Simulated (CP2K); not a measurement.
# Allene: bond lengths and angles

Allene (C₃H₄), its geometry optimised with PBE in CP2K. Hydrogen atoms carry no label.

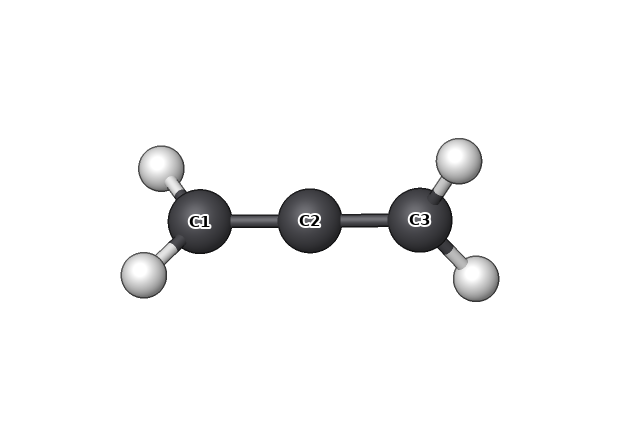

```
 bond  length (Å)
C1–C2       1.309
C2–C3       1.309
```

| angle | degrees |
| --- | --- |
| C1–C2–C3 | 179.9 |

Measured cost: 38 s on 2 threads of Arm Neoverse V1, shared host (CP2K, relaxation, PBE, C3H4, 7 atoms, basis TZV2P-MOLOPT).
